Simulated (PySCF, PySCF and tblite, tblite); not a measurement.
# C7H15N: a path driven as pyramidal inversion, and NMR exchange, part 2 of 3

PySCF and tblite. Atoms count from 0. The steps go on from the part before.

## (7) Shieldings, saddle of leg 1: PBE/pcSseg-1 in tetrahydrofuran

What the job is given:

```
{"job": {"kind": "nmr", "xc": "PBE", "basis": "pcSseg-1", "solvent": "tetrahydrofuran", "pop": false}, "charge": 0, "multiplicity": 1}
C      2.550935     0.117887    -0.870115
C      1.739215     0.279749     0.399180
C      1.289445    -0.928876     1.170772
N      0.401751    -0.125277     0.438493
C     -0.946991     0.073992     0.034778
C     -1.846633     0.213827     1.275705
C     -0.996425     1.358223    -0.795302
C     -1.429865    -1.118033    -0.812768
H      2.436466     0.992783    -1.507525
H      2.217637    -0.759568    -1.418747
H      3.606193     0.003374    -0.629686
H      2.017894     1.168301     0.975869
H      1.260723    -0.884649     2.260214
H      1.543496    -1.917008     0.786620
H     -2.882019     0.368474     0.983549
H     -1.521792     1.057855     1.879453
H     -1.785120    -0.687247     1.881327
H     -0.368440     1.259724    -1.677150
H     -0.637123     2.199173    -0.207170
H     -2.015836     1.561597    -1.112049
H     -1.363042    -2.035832    -0.233302
H     -2.461728    -0.975299    -1.122991
H     -0.808740    -1.223170    -1.699154
```

The log of the run:

```text
coarse grid: 17968 points
cycle   1  E = -329.7621640513  dE =  6.881e-01  |g| = 7.286e-01  |ddm| = 4.108e+00
cycle   2  E = -329.5742567904  dE =  1.879e-01  |g| = 1.106e+00  |ddm| = 2.052e+00
cycle   3  E = -329.9031454484  dE = -3.289e-01  |g| = 1.362e-01  |ddm| = 1.479e+00
cycle   4  E = -329.9068599225  dE = -3.714e-03  |g| = 4.262e-02  |ddm| = 1.829e-01
cycle   5  E = -329.9072182522  dE = -3.583e-04  |g| = 6.348e-03  |ddm| = 3.809e-02
cycle   6  E = -329.9072240941  dE = -5.842e-06  |g| = 3.718e-03  |ddm| = 8.985e-03
cycle   7  E = -329.9072271701  dE = -3.076e-06  |g| = 4.923e-04  |ddm| = 3.081e-03
final grid: 170032 points
cycle   8  E = -329.9738651359  dE = -7.540e-05  |g| = 1.696e-02  |ddm| = 6.380e-02
cycle   9  E = -329.9737625585  dE =  1.026e-04  |g| = 2.589e-02  |ddm| = 4.490e-02
cycle  10  E = -329.9739389058  dE = -1.763e-04  |g| = 2.934e-03  |ddm| = 3.059e-02
cycle  11  E = -329.9739406886  dE = -1.783e-06  |g| = 4.532e-04  |ddm| = 3.162e-03
cycle  12  E = -329.9739407294  dE = -4.074e-08  |g| = 8.856e-05  |ddm| = 4.685e-04
cycle  13  E = -329.9739407309  dE = -1.466e-09  |g| = 4.279e-05  |ddm| = 1.272e-04
cycle  14  E = -329.9739407313  dE = -4.250e-10  |g| = 5.562e-06  |ddm| = 4.229e-05
converged SCF energy = -329.9739407313

GIAO shielding tensors (ppm)
atom      isotropic    diamagn.    paramagn.     s11        s22        s33       span
  0 C      159.040     248.458     -89.418    134.265    156.166    186.688     52.423
  1 C      149.546     250.872    -101.327    105.251    145.823    197.563     92.312
  2 C      154.697     253.941     -99.244    121.929    141.996    200.167     78.238
  3 N      202.579     332.315    -129.736    114.774    187.175    305.788    191.014
  4 C      127.306     239.852    -112.545    105.923    125.545    150.451     44.528
  5 C      151.668     248.283     -96.614    130.674    140.380    183.951     53.277
  6 C      151.727     249.447     -97.720    135.611    137.098    182.472     46.860
  7 C      148.836     248.901    -100.065    123.825    139.773    182.910     59.086
  8 H       29.944      30.839      -0.895     25.929     28.778     35.124      9.195
  9 H       31.272      31.802      -0.530     27.644     29.760     36.412      8.768
 10 H       30.079      27.978       2.101     25.723     27.151     37.363     11.640
 11 H       28.776      31.912      -3.135     21.407     27.476     37.446     16.038
 12 H       29.408      31.742      -2.335     23.231     26.819     38.172     14.941
 13 H       29.898      32.572      -2.675     23.853     27.987     37.853     13.999
 14 H       30.437      31.062      -0.625     26.740     27.936     36.635      9.895
 15 H       30.821      31.802      -0.980     27.693     28.487     36.284      8.591
 16 H       30.217      31.811      -1.594     26.633     28.702     35.317      8.684
 17 H       30.192      33.132      -2.941     26.517     29.161     34.897      8.380
 18 H       30.268      32.679      -2.412     27.091     28.287     35.425      8.334
 19 H       30.333      31.595      -1.261     26.547     28.179     36.275      9.728
 20 H       30.071      32.297      -2.226     26.949     28.393     34.871      7.921
 21 H       30.315      31.560      -1.246     26.566     27.775     36.603     10.036
 22 H       30.781      32.526      -1.745     27.752     28.972     35.620      7.868
```

Run time: 50 s. Hardware: 1 thread of Arm Neoverse N1, shared host; peak memory 0.95 GiB.

This run: HOMO -4.17 eV, LUMO 0.62 eV; dipole 0.37 D.

## (8) Shieldings, end: PBE/pcSseg-1 in tetrahydrofuran

What the job is given:

```
{"job": {"kind": "nmr", "xc": "PBE", "basis": "pcSseg-1", "solvent": "tetrahydrofuran", "pop": false}, "charge": 0, "multiplicity": 1}
C      2.214900    -0.313242    -0.975434
C      1.772595     0.142930     0.396760
C      1.154768    -0.808307     1.355933
N      0.419261     0.309869     0.842479
C     -0.824077     0.254349     0.099059
C     -1.920124     0.115338     1.165149
C     -0.964390     1.603070    -0.614294
C     -0.988534    -0.882149    -0.923991
H      2.015247     0.453972    -1.722136
H      1.722877    -1.234532    -1.272809
H      3.288554    -0.493326    -0.956076
H      2.427662     0.909233     0.808845
H      1.396223    -0.763010     2.411218
H      0.937452    -1.810798     0.998425
H     -2.905519     0.207109     0.716033
H     -1.799718     0.889653     1.917642
H     -1.845716    -0.853098     1.654509
H     -0.180966     1.722135    -1.358763
H     -0.876998     2.411123     0.106798
H     -1.929489     1.671204    -1.109684
H     -0.748623    -1.846805    -0.481778
H     -2.024746    -0.915128    -1.252984
H     -0.364255    -0.724238    -1.798648
```

The log of the run:

```text
coarse grid: 17968 points
cycle   1  E = -329.7814678383  dE =  6.241e-01  |g| = 7.167e-01  |ddm| = 4.111e+00
cycle   2  E = -329.6237579708  dE =  1.577e-01  |g| = 1.044e+00  |ddm| = 1.743e+00
cycle   3  E = -329.9192818729  dE = -2.955e-01  |g| = 1.024e-01  |ddm| = 1.151e+00
cycle   4  E = -329.9211208196  dE = -1.839e-03  |g| = 5.066e-02  |ddm| = 1.469e-01
cycle   5  E = -329.9216540061  dE = -5.332e-04  |g| = 9.529e-03  |ddm| = 5.074e-02
cycle   6  E = -329.9216680884  dE = -1.408e-05  |g| = 4.672e-03  |ddm| = 1.261e-02
cycle   7  E = -329.9216726914  dE = -4.603e-06  |g| = 6.669e-04  |ddm| = 3.845e-03
final grid: 170032 points
cycle   8  E = -329.9895995031  dE = -1.075e-04  |g| = 1.828e-02  |ddm| = 6.549e-02
cycle   9  E = -329.9894865653  dE =  1.129e-04  |g| = 2.755e-02  |ddm| = 4.361e-02
cycle  10  E = -329.9896858391  dE = -1.993e-04  |g| = 2.403e-03  |ddm| = 2.860e-02
cycle  11  E = -329.9896870048  dE = -1.166e-06  |g| = 7.844e-04  |ddm| = 2.879e-03
cycle  12  E = -329.9896871300  dE = -1.252e-07  |g| = 1.366e-04  |ddm| = 7.510e-04
cycle  13  E = -329.9896871331  dE = -3.079e-09  |g| = 6.570e-05  |ddm| = 1.745e-04
cycle  14  E = -329.9896871340  dE = -9.334e-10  |g| = 9.706e-06  |ddm| = 5.747e-05
converged SCF energy = -329.9896871340

GIAO shielding tensors (ppm)
atom      isotropic    diamagn.    paramagn.     s11        s22        s33       span
  0 C      165.141     249.183     -84.042    152.435    161.887    181.100     28.664
  1 C      146.330     252.807    -106.476    100.020    150.856    188.113     88.093
  2 C      154.275     255.192    -100.917    121.361    145.665    195.799     74.438
  3 N      195.464     325.091    -129.627    101.130    240.517    244.745    143.615
  4 C      125.519     241.936    -116.417    105.378    120.073    151.106     45.728
  5 C      147.557     248.079    -100.522    121.900    136.542    184.228     62.328
  6 C      149.543     248.331     -98.788    130.688    135.201    182.740     52.051
  7 C      159.187     250.441     -91.254    139.594    156.131    181.835     42.241
  8 H       29.865      31.366      -1.501     25.149     29.167     35.280     10.131
  9 H       30.683      32.086      -1.403     26.015     30.594     35.440      9.425
 10 H       30.099      27.905       2.193     25.715     27.185     37.397     11.682
 11 H       29.298      31.822      -2.525     21.138     27.660     39.095     17.957
 12 H       29.927      31.485      -1.558     23.662     26.171     39.948     16.286
 13 H       30.109      33.453      -3.343     25.079     29.805     35.443     10.364
 14 H       30.631      31.193      -0.563     27.034     28.089     36.769      9.735
 15 H       30.386      31.553      -1.167     27.451     27.749     35.958      8.507
 16 H       30.204      31.745      -1.541     26.416     28.767     35.430      9.014
 17 H       30.208      32.599      -2.391     25.767     29.668     35.189      9.422
 18 H       30.255      31.831      -1.577     27.199     27.847     35.718      8.519
 19 H       30.381      31.443      -1.063     26.709     27.912     36.521      9.812
 20 H       30.522      33.194      -2.672     26.566     29.773     35.228      8.662
 21 H       30.724      32.059      -1.335     26.418     28.822     36.932     10.514
 22 H       31.024      33.582      -2.558     26.844     30.266     35.963      9.119
```

Wall time 51 s (1 thread of Arm Neoverse N1, shared host); peak memory 0.93 GiB.

This run: HOMO -4.84 eV, LUMO 0.73 eV; dipole 1.46 D.

## (9) The path in numbers

What the job is given:

```
{"job": {"smiles": "CC1CN1C(C)(C)C", "charge": 0, "mult": 1, "motion": "inversion", "what": "nitrogen in a small ring", "atoms": [3], "drives": [{"terms": [["t", [1, 2, 4, 3], 0.3333333333333333], ["t", [2, 4, 1, 3], 0.3333333333333333], ["t", [4, 1, 2, 3], 0.3333333333333333]], "neg": true, "n": 8}], "study": "path", "level": {"kind": "nmr", "xc": "PBE", "basis": "pcSseg-1", "solvent": "tetrahydrofuran"}, "fields": [200, 270, 400], "first": 1, "seed": 902, "kind": "path"}, "charge": 0, "multiplicity": 1}
C      2.773020     0.541622    -0.426583
C      1.556179     0.229787     0.408044
C      1.188015    -1.168145     0.739064
N      0.467400    -0.425316    -0.257865
C     -0.926351    -0.034374    -0.130071
C     -1.375001     0.405795     1.272565
C     -1.134365     1.122533    -1.112901
C     -1.751764    -1.249545    -0.566048
H      2.657576     1.505298    -0.918587
H      2.900598    -0.222657    -1.187707
H      3.663057     0.574929     0.199344
H      1.335284     0.981347     1.164812
H      0.736435    -1.369695     1.704723
H      1.787167    -1.983317     0.353176
H     -2.429837     0.666584     1.245928
H     -0.820607     1.279403     1.608678
H     -1.243938    -0.394173     1.998025
H     -0.807727     0.823540    -2.104971
H     -0.550037     1.986760    -0.805127
H     -2.182968     1.405214    -1.153523
H     -1.602301    -2.073496     0.128116
H     -2.809838    -1.002913    -0.595144
H     -1.434748    -1.572197    -1.553869
```

The log of the run:

```text
stationary points (kcal/mol above the start)
  n  kind          group   xTB      DFT    lowest mode
  0  minimum      C1       0.00     0.00      22.1
  1  saddle       C1      11.64    15.58    -265.6
  2  minimum      C1       3.28     5.04      53.0

GFN2-xTB energies: T/K, barrier G, reaction G (kcal/mol), k forward, k back (1/s)
 150.00    10.68     3.72   0.000846        221
 200.00    10.70     3.80       8.36    1.2e+05
 250.00    10.74     3.89   2.15e+03   5.44e+06
 298.15    10.77     3.98   7.86e+04   6.49e+07
 350.00    10.83     4.07   1.27e+06   4.42e+08
 400.00    10.89     4.16   9.38e+06   1.76e+09
 500.00    11.04     4.34   1.56e+08   1.23e+10

PBE/pcSseg-1 + D3(BJ), IEF-PCM tetrahydrofuran energies: T/K, barrier G, reaction G (kcal/mol), k forward, k back (1/s)
 150.00    14.62     5.49   1.55e-09      0.152
 200.00    14.64     5.57   0.000415        508
 250.00    14.67     5.66      0.774   6.86e+04
 298.15    14.71     5.75        102   1.66e+06
 350.00    14.77     5.84   4.39e+03   1.95e+07
 400.00    14.83     5.93   6.61e+04   1.15e+08
 500.00    14.98     6.11   2.97e+06   1.38e+09
```

Barriers by level (kcal/mol; entropies in cal/(mol K)). Zero-point and thermal terms come from xTB in every row. ΔG‡ leaves symmetry out; the rate counts one path; effective ΔG‡, where given, is the barrier that would give that rate by Eyring's equation alone:

| level | ΔE‡ | with zero-point | ΔH‡ | ΔS‡ | ΔG‡ (298 K) | ΔE of reaction | k at 298 K (1/s) | effective ΔG‡ |
| --- | --- | --- | --- | --- | --- | --- | --- | --- |
| GFN2-xTB | 11.64 | 10.68 | 10.48 | -1.0 | 10.77 | 3.28 | 7.9e+04 | 10.77 |
| PBE/pcSseg-1 + D3(BJ), IEF-PCM tetrahydrofuran | 15.58 | 14.62 | 14.42 | -1.0 | 14.71 | 5.05 | 1e+02 | 14.71 |

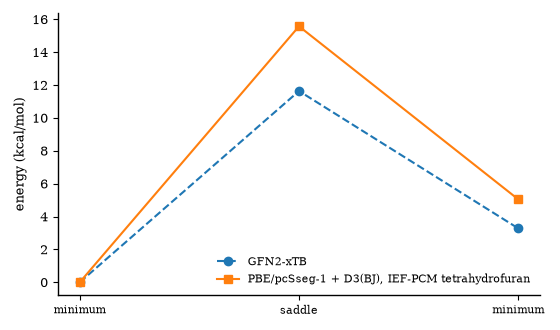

The xTB stationary points, at both levels.

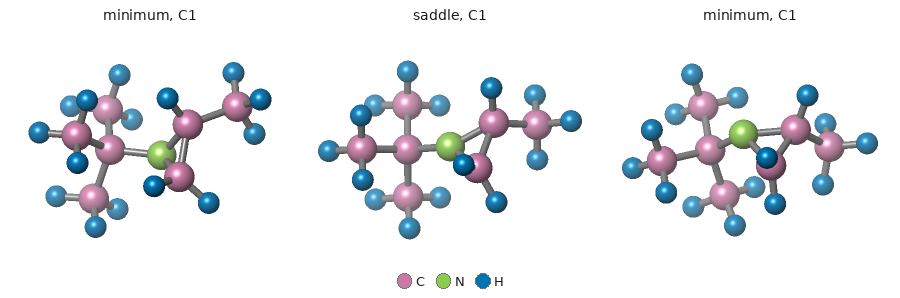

The stationary points in order.

Sites that the driver pairs across this motion, and where their lines would merge (no couplings; faster rotations or exchange between molecules can average them sooner):

| nucleus | sites: shielding (ppm) | proton frequency (MHz) | spread (Hz) | coalescence (K) | lines at 298 K |
| --- | --- | --- | --- | --- | --- |
| 13C | C1: 153.2; C1 (end): 146.3 | 400 | 696 | not given | – |
| 13C | C0: 159.2; C0 (end): 165.1 | 400 | 598 | not given | – |
| 13C | C5, C6, C7: 155.0; C5, C6, C7 (end): 152.1 | 400 | 294 | not given | – |
| 15N | N3: 189.5; N3 (end): 195.5 | 400 | 241 | not given | – |
| 1H | H11: 29.73; H11 (end): 29.30 | 400 | 173 | not given | – |
| 1H | H13: 30.52; H13 (end): 30.11 | 400 | 166 | not given | – |
| 1H | H8, H9, H10: 30.43; H8, H9, H10 (end): 30.22 | 400 | 84 | not given | – |
| 13C | C4: 126.3; C4 (end): 125.5 | 400 | 82 | not given | – |

A dash: the driver gave no coalescence for this row (it judged the minor form too scarce).

Rows that set an atom against itself at the end compare its shielding in the two forms.

(Part 2 of 3 ends here.)
